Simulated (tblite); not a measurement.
# HfCl4 (hafnium tetrachloride) at IPEA1-xTB

What is the vertical ionisation energy of HfCl4 (hafnium tetrachloride) at IPEA1-xTB? The job is set up through a Python script.

The results are computed with tblite 0.8.0.

6 further runs of the same task are left out: 6 set aside as unsound or not needed.

## Step 1: Starting point

HfCl4 has 5 atoms, charge 0, and is taken as a singlet. As SMILES, `[Cl][Hf]([Cl])([Cl])[Cl]`. Geometry: a GFN2-xTB relaxation, a rough one for these elements and not checked as a minimum.

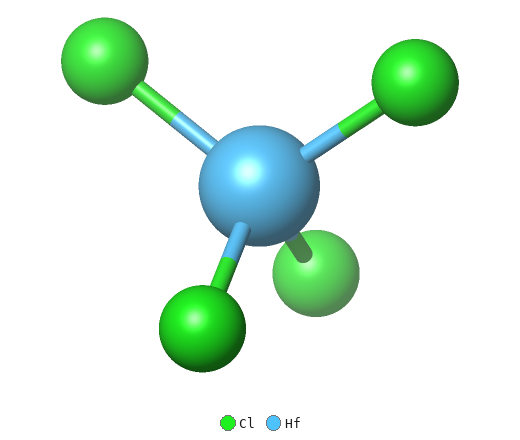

Viewed from a chosen angle; chlorine green, hafnium blue.

## Step 2: Energy and forces at IPEA1-xTB

Input file calc.py:

```python
import json
import numpy as np
from tblite.interface import Calculator
from tblite.interface import symbols_to_numbers

geometry = """
Cl    -0.057170    -0.213390     2.234060
Hf     0.006030    -0.001590     0.001300
Cl     1.461700    -1.473280    -0.863660
Cl    -2.043140    -0.394480    -0.826390
Cl     0.632590     2.082740    -0.545310
"""
lines = [l.split() for l in geometry.strip().splitlines()]
symbols = [l[0] for l in lines]
numbers = np.array(symbols_to_numbers(symbols))
positions = np.array([l[1:4] for l in lines], float) / 0.52917721

calculator = Calculator("IPEA1-xTB", numbers, positions, charge=0, uhf=0)
calculator.set("verbosity", 0)
calculator.set("accuracy", 0.1)
calculator.add("spin-polarization", 1.0)
res = calculator.singlepoint()

print(f"Total energy: {res.get('energy') * 2625.4996:.8f} kJ/mol")
eps = np.atleast_2d(res.get("orbital-energies")) * 27.211386
occ = np.atleast_2d(res.get("orbital-occupations"))
filled = occ.sum(axis=0) if eps.shape[0] == 1 else occ[0]
homo = np.nonzero(filled > 0.5)[0].max()
print(f"HOMO {eps[0, homo]:.4f} eV")
if homo + 1 < eps.shape[1]:
    print(f"LUMO {eps[0, homo + 1]:.4f} eV, gap {eps[0, homo + 1] - eps[0, homo]:.4f} eV")
mu = res.get("dipole") * 2.541746
print(f"|mu|: {np.linalg.norm(mu):.4f} D, components " + " ".join(f"{c:.4f}" for c in mu))
q = res.get("charges")
g = res.get("gradient")
print("atom     charge      dE/dx        dE/dy        dE/dz   (Eh/bohr)")
for i, s in enumerate(symbols):
    print(f"{s:<2}{i + 1:<3} {q[i]:9.4f} {g[i, 0]:12.7f} {g[i, 1]:12.7f} {g[i, 2]:12.7f}")
print(f"gradient norm {np.linalg.norm(g):.6f} Eh/bohr")
out = {k: np.asarray(res.get(k)).tolist() for k in ("energy", "gradient", "charges", "dipole", "orbital-energies", "orbital-occupations")}
out.update(symbols=symbols, positions=(positions * 0.529177210903).tolist())
json.dump(out, open("results.json", "w"))
```

Launch:

```sh
$ python calc.py
```

Log:

```text
Total energy: -49685.44578361 kJ/mol
HOMO -14.1243 eV
LUMO -10.4646 eV, gap 3.6597 eV
|mu|: 0.0855 D, components 0.0808 -0.0215 0.0178
atom     charge      dE/dx        dE/dy        dE/dz   (Eh/bohr)
Cl1     -0.2535   -0.0001018    0.0006323   -0.0068656
Hf2      1.0144    0.0007126   -0.0002251    0.0002204
Cl3     -0.2534   -0.0045216    0.0045836    0.0025708
Cl4     -0.2539    0.0059375    0.0012656    0.0025608
Cl5     -0.2536   -0.0020267   -0.0062564    0.0015136
gradient norm 0.013608 Eh/bohr
```

Wall time 0.27 s (1 thread of Intel Xeon at 2.50GHz (Skylake/Cascade Lake), shared host).

## Step 3: The doublet cation at the same level

Input file job.py:

```python
import json
import numpy as np
from tblite.interface import Calculator

symbols = ["Cl", "Hf", "Cl", "Cl", "Cl"]
numbers = np.array([17, 72, 17, 17, 17])
positions = np.array([  # bohr
    [-0.108036, -0.403249, 4.221762],
    [0.011395, -0.003005, 0.002457],
    [2.762213, -2.784096, -1.632081],
    [-3.860975, -0.745459, -1.561651],
    [1.195422, 3.935808, -1.030487],
])

calculator = Calculator("IPEA1-xTB", numbers, positions, charge=1, uhf=1)
calculator.set("verbosity", 0)
calculator.set("accuracy", 0.1)
calculator.add("spin-polarization", 1.0)
res = calculator.singlepoint()

print(f"Total energy: {res.get('energy') * 27.211386:.8f} eV")
eps = np.atleast_2d(res.get("orbital-energies")) * 27.211386
occ = np.atleast_2d(res.get("orbital-occupations"))
filled = occ.sum(axis=0) if eps.shape[0] == 1 else occ[0]
homo = np.nonzero(filled > 0.5)[0].max()
print(f"HOMO {eps[0, homo]:.4f} eV")
if homo + 1 < eps.shape[1]:
    print(f"LUMO {eps[0, homo + 1]:.4f} eV, gap {eps[0, homo + 1] - eps[0, homo]:.4f} eV")
mu = res.get("dipole") * 2.541746
print(f"|mu|: {np.linalg.norm(mu):.4f} D, components " + " ".join(f"{c:.4f}" for c in mu))
q = res.get("charges")
g = res.get("gradient")
print("atom     charge      dE/dx        dE/dy        dE/dz   (Eh/bohr)")
for i, s in enumerate(symbols):
    print(f"{s:<2}{i + 1:<3} {q[i]:9.4f} {g[i, 0]:12.7f} {g[i, 1]:12.7f} {g[i, 2]:12.7f}")
print(f"gradient norm {np.linalg.norm(g):.6f} Eh/bohr")
out = {k: np.asarray(res.get(k)).tolist() for k in ("energy", "gradient", "charges", "dipole", "orbital-energies", "orbital-occupations")}
out.update(symbols=symbols, positions=(positions * 0.529177210903).tolist())
json.dump(out, open("results.json", "w"))
```

Launch:

```sh
$ python job.py
```

Log:

```text
Total energy: -499.07739843 eV
HOMO -18.0852 eV
LUMO -14.3370 eV, gap 3.7482 eV
|mu|: 0.0578 D, components 0.0549 -0.0141 0.0112
atom     charge      dE/dx        dE/dy        dE/dz   (Eh/bohr)
Cl1     -0.0144    0.0000839    0.0009729   -0.0103652
Hf2      1.0570    0.0004320   -0.0001475    0.0001556
Cl3     -0.0147   -0.0067851    0.0068613    0.0039455
Cl4     -0.0137    0.0092484    0.0018633    0.0038470
Cl5     -0.0142   -0.0029792   -0.0095500    0.0024171
gradient norm 0.020665 Eh/bohr
```

Run time: 0.25 s. Hardware: 1 thread of Intel Xeon at 2.50GHz (Skylake/Cascade Lake), shared host.

## Step 4: Outcome

At IPEA1-xTB:

```
                                             quantity         value
                          singlet HfCl4: total energy  -18.92419 Eh
                         singlet HfCl4: dipole moment        0.09 D
                           singlet HfCl4: HOMO energy     -14.12 eV
                           singlet HfCl4: LUMO energy     -10.46 eV
                         singlet HfCl4: HOMO–LUMO gap       3.66 eV
              singlet HfCl4: largest force on an atom    0.356 eV/Å
                         doublet cation: total energy  -18.34076 Eh
doublet cation: HOMO energy (as the program lists it)     -18.09 eV
doublet cation: LUMO energy (as the program lists it)     -14.34 eV
             doublet cation: largest force on an atom    0.536 eV/Å
   vertical ionisation energy (to the doublet cation)     15.876 eV
```

**Reading.** The vertical ionisation energy comes to 15.88 eV (1532 kJ/mol). The largest force (singlet HfCl4) is 0.36 eV/Å: the shape isn't a stationary point for this species at this level. xTB total energies overstate such differences by several eV unless an empirical shift is taken off; none is applied here. Mulliken charges (singlet HfCl4) run from -0.25 on Cl4 to +1.01 on Hf2. Mulliken charges (doublet cation) run from -0.01 on Cl3 to +1.06 on Hf2.
